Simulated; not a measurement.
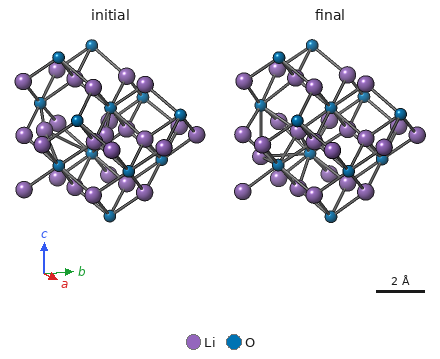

The structure of a defect cell of composition Li65O32 (cell charge −1) before (left) and after (right) a relaxation, at one scale.

The picture is a ball-and-stick view of the atoms within 4.2 Å of the atom that moves most (axes of the cell of the calculation (origin shifted)), seen slightly off an axis.

All numbers below come from an electronic-structure code, DFT, PBEsol, PAW, plane waves. Settings: plane-wave cutoff 420 eV; k-point mesh 1 × 1 × 1; mesh shifted by (0.25, 0.25, 0.25); collinear spin; atoms relaxed in a fixed cell; force threshold 0.03 eV/Å; at most 80 steps.

Question: Describe what moved and what it gained.

Answer: The atom that moves furthest is a Li atom (1.25 Å along [−1 −1 0]). Largest moves by element: Li 1.25 Å, O 0.15 Å. The lattice vectors keep their values. Near-neighbour distances that change, for instance: Li–Li 1.844 → 3.122 Å, Li–O 3.222 → 1.989 Å, Li–O 1.156 → 2.169 Å, Li–Li 3.407 → 2.463 Å. New bonds form, among them: Li–O (3.22 → 1.99 Å). Bond angles that change, for instance: O–Li–O 124.3° → 90.0°, O–Li–O 123.5° → 90.0°, O–Li–O 124.6° → 116.4°. After 13 geometry steps the energy has fallen by 12.369 eV per cell of the calculation. Largest force component: 23 eV/Å at the start, 0.011 eV/Å at the end. The program noted that the starting moments weren't kept. Cost: 10 s on 1 × NVIDIA GB200 with 8 threads of Arm Neoverse-V2, peak memory 1.8 GiB.

Limits of the set-up: the cell is charged, on a uniform background, and energies carry no finite-size correction.
